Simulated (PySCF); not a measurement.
# C2H2O (ethenone) at 6 levels

Wanted: a comparison of 6 runs (HF/STO-3G, HF/3-21G, B3LYP/6-31G*, B2PLYP/aug-cc-pVDZ, BHLYP/aug-cc-pVDZ, wB97M-V/aug-cc-pVDZ) of C2H2O (ethenone). Input form: a Python script.

The calculation is run with PySCF 2.14.0.

1 further run of the same task is left out (set aside as unsound or not needed).

**1. Starting point**

C2H2O: 5 atoms, total charge 0, spin state singlet. SMILES: `C=C=O`. The shape is that of a PBE0-D4/def2-TZVP optimisation.

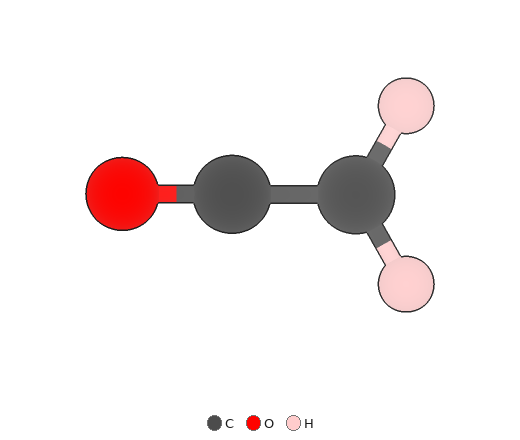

The structure, seen from a chosen angle (carbon dark grey, oxygen red, hydrogen pink).

**2. A single-point energy at HF/STO-3G (run 1)**

geometry.xyz

```xyz
5
C2H2O
C     -0.361800     0.279000    -0.270700
C      0.535300    -0.429800     0.362500
O      1.329000    -1.057000     0.922700
H     -1.204100    -0.217300    -0.729100
H     -0.248500     1.351400    -0.326800
```

run.py

```python
# C=C=O
from pyscf import gto

molecule = gto.M(
    atom='geometry.xyz',
    basis='sto-3g',
    max_memory=1860,
    verbose=4,
    charge=0,
    spin=0,
)

mf = molecule.RHF()
mf.conv_tol = 1e-10
mf.kernel()
if not mf.converged:
    mf = mf.newton().run(mf.mo_coeff, mf.mo_occ)

e_final = mf.e_tot
print('E = %.10f Eh' % e_final)
```

On the command line:

```sh
$ OMP_NUM_THREADS=1 python run.py
```

Output:

```text
PySCF version 2.14.0

[INPUT] num. atoms = 5
[INPUT] num. electrons = 22
[INPUT] charge = 0
[INPUT] spin (= nelec alpha-beta = 2S) = 0
[INPUT] symmetry False subgroup None
[INPUT] Mole.unit = angstrom
[INPUT] Symbol           X                Y                Z      unit          X                Y                Z       unit  Magmom
[INPUT]  1 C     -0.361800000000   0.279000000000  -0.270700000000 AA   -0.683702911868   0.527233588754  -0.511548861920 Bohr   0.0
[INPUT]  2 C      0.535300000000  -0.429800000000   0.362500000000 AA    1.011570394480  -0.812204288338   0.685025720155 Bohr   0.0
[INPUT]  3 O      1.329000000000  -1.057000000000   0.922700000000 AA    2.511446019547  -1.997440513665   1.743650295136 Bohr   0.0
[INPUT]  4 H     -1.204100000000  -0.217300000000  -0.729100000000 AA   -2.275419226589  -0.410637486868  -1.377799317420 Bohr   0.0
[INPUT]  5 H     -0.248500000000   1.351400000000  -0.326800000000 AA   -0.469596941954   2.553775884737  -0.617562497508 Bohr   0.0

nuclear repulsion = 58.7894940394175
number of shells = 11
number of NR pGTOs = 51
number of NR cGTOs = 17
basis = sto-3g
ecp = {}

******** <class 'pyscf.scf.hf.RHF'> ********
method = RHF
initial guess = minao
damping factor = 0
level_shift factor = 0
DIIS = <class 'pyscf.scf.diis.CDIIS'>
diis_start_cycle = 1
diis_space = 8
diis_damp = 0
SCF conv_tol = 1e-10
SCF conv_tol_grad = None
SCF max_cycles = 50
direct_scf = True
direct_scf_tol = 1e-13
Set gradient conv threshold to 1e-05
Initial guess from minao.
init E= -150.405125711734
  HOMO = -0.14034198940858  LUMO = 0.135919408509555  gap/eV = 7.51746
cycle= 1 E= -149.626412774091  delta_E= 0.779  |g|= 0.551  |ddm|= 3.11
  HOMO = -0.242925094690885  LUMO = 0.248884278213419  gap/eV = 13.38281
cycle= 2 E= -149.678969658006  delta_E= -0.0526  |g|= 0.416  |ddm|= 1.01
  HOMO = -0.261276618434257  LUMO = 0.253047135332175  gap/eV = 13.99546
cycle= 3 E= -149.722628957385  delta_E= -0.0437  |g|= 0.0471  |ddm|= 0.44
  HOMO = -0.271635606094305  LUMO = 0.267251778494785  gap/eV = 14.66387
cycle= 4 E= -149.723836101224  delta_E= -0.00121  |g|= 0.0208  |ddm|= 0.0816
  HOMO = -0.271280796767978  LUMO = 0.265907646043165  gap/eV = 14.61764
cycle= 5 E= -149.724207385663  delta_E= -0.000371  |g|= 0.00931  |ddm|= 0.0515
  HOMO = -0.272342755593101  LUMO = 0.267878446351241  gap/eV = 14.70017
cycle= 6 E= -149.724308084135  delta_E= -0.000101  |g|= 0.00135  |ddm|= 0.0371
  HOMO = -0.272624194627886  LUMO = 0.268267783357826  gap/eV = 14.71842
cycle= 7 E= -149.724309599635  delta_E= -1.52e-06  |g|= 0.000126  |ddm|= 0.00482
  HOMO = -0.272650985717482  LUMO = 0.26819964325099  gap/eV = 14.71730
cycle= 8 E= -149.724309608649  delta_E= -9.01e-09  |g|= 2.27e-05  |ddm|= 0.000286
  HOMO = -0.2726469079429  LUMO = 0.26820457401674  gap/eV = 14.71732
cycle= 9 E= -149.724309608897  delta_E= -2.48e-10  |g|= 4.57e-06  |ddm|= 4.68e-05
  HOMO = -0.272647364759065  LUMO = 0.268203523443165  gap/eV = 14.71730
cycle= 10 E= -149.724309608907  delta_E= -1.01e-11  |g|= 8.92e-07  |ddm|= 1.11e-05
  HOMO = -0.272647439634153  LUMO = 0.268203737040312  gap/eV = 14.71731
Extra cycle  E= -149.724309608907  delta_E= -4.55e-13  |g|= 3.78e-07  |ddm|= 1.57e-06
converged SCF energy = -149.724309608907
E = -149.7243096089 Eh
```

Wall time 0.72 s (1 thread of Arm Neoverse V2, shared host); peak memory 0.11 GiB.

**3. The energy at HF/3-21G (run 2)**

mol.xyz

```xyz
5

C     -0.361800     0.279000    -0.270700
C      0.535300    -0.429800     0.362500
O      1.329000    -1.057000     0.922700
H     -1.204100    -0.217300    -0.729100
H     -0.248500     1.351400    -0.326800
```

calc.py

```python
from pyscf import gto, scf

system = gto.Mole()
system.atom = 'mol.xyz'
system.basis = '3-21g'
system.verbose = 3
system.max_memory = 1860
system.spin = 0
system.build()

mf = scf.RHF(system)
mf.conv_tol = 1e-10
mf.kernel()
if not mf.converged:
    mf = mf.newton().run(mf.mo_coeff, mf.mo_occ)

e_final = mf.e_tot
print('E = %.10f Eh' % e_final)
```

On the command line:

```sh
$ OMP_NUM_THREADS=1 python calc.py
```

Output:

```text
converged SCF energy = -150.87614503585
E = -150.8761450358 Eh
```

Run time: 0.56 s. Hardware: 1 thread of Arm Neoverse V2, shared host; peak memory 0.099 GiB.

Runs 3 to 5 aren't shown in full; the table further down has their settings and results.

**4. The energy at wB97M-V/aug-cc-pVDZ (run 6)**

start.xyz

```xyz
5
C2H2O
C     -0.361800     0.279000    -0.270700
C      0.535300    -0.429800     0.362500
O      1.329000    -1.057000     0.922700
H     -1.204100    -0.217300    -0.729100
H     -0.248500     1.351400    -0.326800
```

calc.py

```python
from pyscf import gto, dft

mol = gto.M(
    atom='start.xyz',
    verbose=3,
    basis='aug-cc-pvdz',
    max_memory=1860,
    charge=0,
    spin=0,
)

mf = dft.RKS(mol)
mf.xc = 'wb97m-v'
mf.conv_tol = 1e-10
mf.grids.level = 5
mf.nlcgrids.level = 1
mf.kernel()
if not mf.converged:
    mf = mf.newton().run(mf.mo_coeff, mf.mo_occ)

etot = mf.e_tot
print('E(%s) = %.9f' % ('WB97M-V', etot))
```

On the command line:

```sh
$ OMP_NUM_THREADS=1 python calc.py
```

Output:

```text
converged SCF energy = -152.567154050883
E(WB97M-V) = -152.567154051
```

Wall time 45 s (1 thread of Arm Neoverse V2, shared host); peak memory 0.47 GiB.

**5. Overview of the runs**

```csv
run,level,integration grid,frozen core orbitals,energy (Eh),dipole moment (D),HOMO energy (eV),LUMO energy (eV),wall time
1,HF/STO-3G,–,–,-149.724310,0.68,-7.42,7.30,0.72 s
2,HF/3-21G,–,–,-150.876145,1.73,-9.71,3.76,0.56 s
3,B3LYP/6-31G* (spherical functions),5,–,-152.595039,1.40,-6.51,-0.84,5.1 s
4,B2PLYP/aug-cc-pVDZ,5,3,-152.481033,1.61,-8.18,0.27,10 s
5,BHLYP/aug-cc-pVDZ,5,–,-152.532578,1.62,-8.26,0.16,9.9 s
6,wB97M-V/aug-cc-pVDZ,5,–,-152.567154,1.46,-9.36,0.39,45 s
```

**6. What came out**

| quantity | value |
| --- | --- |
| run 6: total energy | -152.56715 Eh |
| run 6: dipole moment | 1.46 D |
| run 6: HOMO energy | -9.36 eV |
| run 6: LUMO energy | 0.39 eV |
| run 6: HOMO–LUMO gap | 9.75 eV |

In words: The dipole moment (its size) runs from 0.68 D (HF/STO-3G) to 1.73 D (HF/3-21G). The HOMO–LUMO gap runs from 5.67 eV (B3LYP/6-31G*) to 14.72 eV (HF/STO-3G). The two ends differ in method and basis. Totals of different functionals can't be ranked against each other. In run 1 the basis is minimal, so the values are rough. All runs together took 72 s, the longest 45 s.
